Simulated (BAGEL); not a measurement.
**One shape, several levels: SiCl4 (silicon tetrachloride)**

We compute a comparison of 6 runs (HF/STO-3G, HF/def2-SVP, B3LYP/6-31G*, PBE0/def2-SVP, RI-MP2/def2-SVPD, RI-MP2/def2-TZVP) of SiCl4 (silicon tetrachloride). 

Program for the calculation: BAGEL 1.2.2.

1 further run of the same task is left out (set aside as unsound or not needed).

## 1. The system as given

SiCl4 has 5 atoms, charge 0, and is taken as a singlet. As SMILES, `Cl[Si](Cl)(Cl)Cl`. The coordinates come from a PBE0-D4/def2-TZVP relaxation.

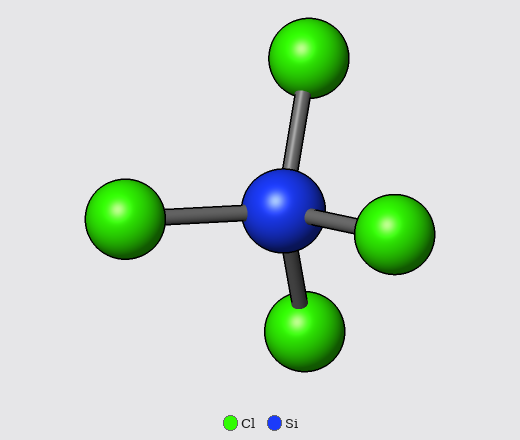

Viewed from a chosen angle; chlorine green, silicon blue.

## 2. The energy at HF/STO-3G (run 1)

Contents of calc.json:

```json
{ "bagel": [

{
  "title": "molecule",
  "basis": "sto-3g",
  "df_basis": "qzvpp-jkfit",
  "angstrom": true,
  "geometry": [
    { "atom": "Cl", "xyz": [      -0.962600,      -0.087600,       1.762300 ] },
    { "atom": "Si", "xyz": [       0.010000,      -0.014700,      -0.008300 ] },
    { "atom": "Cl", "xyz": [       1.655400,      -1.185900,       0.078100 ] },
    { "atom": "Cl", "xyz": [      -1.212100,      -0.676900,      -1.476100 ] },
    { "atom": "Cl", "xyz": [       0.559300,       1.891400,      -0.397500 ] }
  ]
},

{
  "title": "hf",
  "charge": 0,
  "df": false
},

{
  "title": "print",
  "file": "orbitals.molden",
  "orbitals": true
}

]}
```

Started as:

```
$ BAGEL_NUM_THREADS=1 BAGEL calc.json > calc.out
```

Output:

```text
* using 1 threads per process

  ===============================================================
  ===============================================================

  *** Geometry ***

  { "atom" : "Cl", "xyz" : [     -1.819050,     -0.165540,      3.330264 ] },
  { "atom" : "Si", "xyz" : [      0.018897,     -0.027779,     -0.015685 ] },
  { "atom" : "Cl", "xyz" : [      3.128253,     -2.241026,      0.147588 ] },
  { "atom" : "Cl", "xyz" : [     -2.290537,     -1.279156,     -2.789425 ] },
  { "atom" : "Cl", "xyz" : [      1.056924,      3.574228,     -0.751166 ] },

  Number of auxiliary basis functions:      640

  Since a DF basis is specified, we compute 2- and 3-index integrals:
    o Being stored without compression. Storage requirement is 0.010 GB

  Number of basis functions:       45
  Number of electrons      :       82

    * METHOD: MOLECULE                             0.32

  *** RHF ***

  === Nuclear Repulsion ===
   527.1779773594

      * DIIS with orbital gradients will be used.

  === RHF iteration (sto-3g) ===
      0      -2103.99070954          0.01379812           0.12
      1      -2104.11487212          0.00250423           0.12
      2      -2104.12153474          0.00062412           0.12
      3      -2104.12190617          0.00006037           0.11
      4      -2104.12191369          0.00001249           0.11
      5      -2104.12191414          0.00000207           0.11
      6      -2104.12191415          0.00000042           0.10
      7      -2104.12191415          0.00000003           0.10
      8      -2104.12191415          0.00000001           0.10
    * SCF iteration converged.

    * Permanent dipole moment:
           (    0.000005,    -0.000182,    -0.000007) a.u.

    * METHOD: HF                                   1.10

    * METHOD: PRINT                                0.00

  ===============================================================
```

Run time: 1.6 s. Hardware: 1 thread of Arm Neoverse V2, shared host; peak memory 0.081 GiB.

## 3. The energy at HF/def2-SVP (run 2)

Contents of input.json:

```json
{ "bagel" : [

{
  "title" : "molecule",
  "basis" : "svp",
  "df_basis" : "qzvpp-jkfit",
  "angstrom" : true,
  "geometry" : [
    { "atom" : "Cl", "xyz" : [      -0.962600,      -0.087600,       1.762300 ] },
    { "atom" : "Si", "xyz" : [       0.010000,      -0.014700,      -0.008300 ] },
    { "atom" : "Cl", "xyz" : [       1.655400,      -1.185900,       0.078100 ] },
    { "atom" : "Cl", "xyz" : [      -1.212100,      -0.676900,      -1.476100 ] },
    { "atom" : "Cl", "xyz" : [       0.559300,       1.891400,      -0.397500 ] }
  ]
},

{ "title" : "hf", "df" : false },

{ "title" : "print", "file" : "orbitals.molden", "orbitals" : true }

]}
```

Started as:

```
$ BAGEL_NUM_THREADS=1 BAGEL input.json > input.out
```

Output:

```text
* using 1 threads per process

  ===============================================================
  ===============================================================

  *** Geometry ***

  { "atom" : "Cl", "xyz" : [     -1.819050,     -0.165540,      3.330264 ] },
  { "atom" : "Si", "xyz" : [      0.018897,     -0.027779,     -0.015685 ] },
  { "atom" : "Cl", "xyz" : [      3.128253,     -2.241026,      0.147588 ] },
  { "atom" : "Cl", "xyz" : [     -2.290537,     -1.279156,     -2.789425 ] },
  { "atom" : "Cl", "xyz" : [      1.056924,      3.574228,     -0.751166 ] },

  Number of auxiliary basis functions:      640

  Since a DF basis is specified, we compute 2- and 3-index integrals:
    o Being stored without compression. Storage requirement is 0.041 GB

  Number of basis functions:       90
  Number of electrons      :       82

    * METHOD: MOLECULE                             0.38

  *** RHF ***

  === Nuclear Repulsion ===
   527.1779773594

      * DIIS with orbital gradients will be used.

  === RHF iteration (svp) ===
      0      -2119.13684850          0.02406801           0.56
      1      -2126.19773856          0.01467634           0.56
      2      -2126.45865928          0.00263637           0.51
[... 9 lines of this table left out ...]
     12      -2126.46729685          0.00000000           0.42
    * SCF iteration converged.

    * Permanent dipole moment:
           (    0.000038,    -0.000148,    -0.000052) a.u.

    * METHOD: HF                                   6.56

    * METHOD: PRINT                                0.01

  ===============================================================
```

It took 7.2 s on 1 thread of Arm Neoverse V2, shared host; peak memory 0.085 GiB.

Runs 3 to 4 aren't shown in full; the table further down has their settings and results.

## 4. A single-point energy at RI-MP2/def2-SVPD (density fitting with qzvpp-jkfit) (run 5)

Contents of input.json:

```json
{ "bagel": [

{
  "title": "molecule",
  "basis": "def2-svpd.json",
  "df_basis": "qzvpp-jkfit",
  "angstrom": true,
  "geometry": [
    { "atom": "Cl", "xyz": [   -0.962600,   -0.087600,    1.762300 ] },
    { "atom": "Si", "xyz": [    0.010000,   -0.014700,   -0.008300 ] },
    { "atom": "Cl", "xyz": [    1.655400,   -1.185900,    0.078100 ] },
    { "atom": "Cl", "xyz": [   -1.212100,   -0.676900,   -1.476100 ] },
    { "atom": "Cl", "xyz": [    0.559300,    1.891400,   -0.397500 ] }
  ]
},
{ "title": "hf" },
{ "title": "mp2", "ncore": 25 }

]}
```

The basis set def2-SVPD is read from a file made from the Basis Set Exchange's data (not shown).

Started as:

```
$ BAGEL_NUM_THREADS=1 BAGEL input.json > input.out
```

Output:

```text
* using 1 threads per process

  ===============================================================
  ===============================================================

  *** Geometry ***

[... 29 lines left out ...]
    * SCF iteration converged.
[... 1 line left out ...]
    * Permanent dipole moment:
[... 2 lines left out ...]
    * METHOD: HF                                   4.34

  *** RHF ***

  === Nuclear Repulsion ===
   527.1779773594

      * DIIS with orbital gradients will be used.

  === RHF iteration (def2-svpd.json) ===
      0      -2126.49318403          0.00000000           0.35
    * SCF iteration converged.

    * Permanent dipole moment:
           (    0.000040,    -0.000129,    -0.000055) a.u.

  === DF-MP2 calculation ===

    * freezing 25 orbitals
    * 3-index integral transformation done
    * assembly done

      MP2 correlation energy:   -0.6698913032      0.17

      MP2 total energy:       -2127.1630753367

    * METHOD: MP2                                  0.88

  ===============================================================
```

It took 6 s on 1 thread of Arm Neoverse V2, shared host; peak memory 0.27 GiB.

## 5. The energy at RI-MP2/def2-TZVP (density fitting with qzvpp-jkfit) (run 6)

Contents of input.json:

```json
{ "bagel" : [

{
  "title" : "molecule",
  "basis" : "def2-tzvp.json",
  "df_basis" : "qzvpp-jkfit",
  "angstrom" : "true",
  "geometry" : [
    { "atom" : "Cl", "xyz" : [      -0.962600,      -0.087600,       1.762300 ] },
    { "atom" : "Si", "xyz" : [       0.010000,      -0.014700,      -0.008300 ] },
    { "atom" : "Cl", "xyz" : [       1.655400,      -1.185900,       0.078100 ] },
    { "atom" : "Cl", "xyz" : [      -1.212100,      -0.676900,      -1.476100 ] },
    { "atom" : "Cl", "xyz" : [       0.559300,       1.891400,      -0.397500 ] }
  ]
},

{ "title" : "hf" },

{ "title" : "mp2", "ncore" : 25 }

]}
```

The basis set def2-TZVP is read from a file made from the Basis Set Exchange's data (not shown).

Started as:

```
$ BAGEL_NUM_THREADS=1 BAGEL input.json > input.out
```

Output:

```text
* using 1 threads per process

  ===============================================================
  ===============================================================

  *** Geometry ***

[... 29 lines left out ...]
    * SCF iteration converged.
[... 1 line left out ...]
    * Permanent dipole moment:
[... 2 lines left out ...]
    * METHOD: HF                                   7.55

  *** RHF ***

  === Nuclear Repulsion ===
   527.1779773594

      * DIIS with orbital gradients will be used.

  === RHF iteration (def2-tzvp.json) ===
      0      -2127.20992939          0.00000001           0.61
    * SCF iteration converged.

    * Permanent dipole moment:
           (    0.000041,    -0.000132,    -0.000056) a.u.

  === DF-MP2 calculation ===

    * freezing 25 orbitals
    * 3-index integral transformation done
    * assembly done

      MP2 correlation energy:   -0.8488247534      0.38

      MP2 total energy:       -2128.0587541410

    * METHOD: MP2                                  1.65

  ===============================================================
```

Wall time 10 s (1 thread of Arm Neoverse V2, shared host); peak memory 0.41 GiB.

## 6. Overview of the runs

```tsv
run	level	integral approximation	task	energy (Eh)	dipole moment (D)	wall time
1	HF/STO-3G	none	energy	-2104.121914	0.00	1.6 s
2	HF/def2-SVP	none	energy	-2126.467297	0.00	7.2 s
3	B3LYP/6-31G* (density fitting with qzvpp-jkfit, spherical functions)	qzvpp-jkfit	gradient	-2130.457300	0.00	14 s
4	PBE0/def2-SVP (density fitting with qzvpp-jkfit)	qzvpp-jkfit	gradient	-2129.104636	0.00	11 s
5	RI-MP2/def2-SVPD (density fitting with qzvpp-jkfit)	qzvpp-jkfit	energy	-2127.163075	–	6 s
6	RI-MP2/def2-TZVP (density fitting with qzvpp-jkfit)	qzvpp-jkfit	energy	-2128.058754	–	10 s
```

## 7. Outcome

| quantity | value |
| --- | --- |
| run 6: total energy | -2128.05875 Eh |
| run 6: correlation energy (25 core orbitals frozen) | -848.8 mEh |

Totals of different functionals can't be ranked against each other. In run 1 the basis is minimal, so the values are rough. All runs together took 50 s, the longest 14 s.
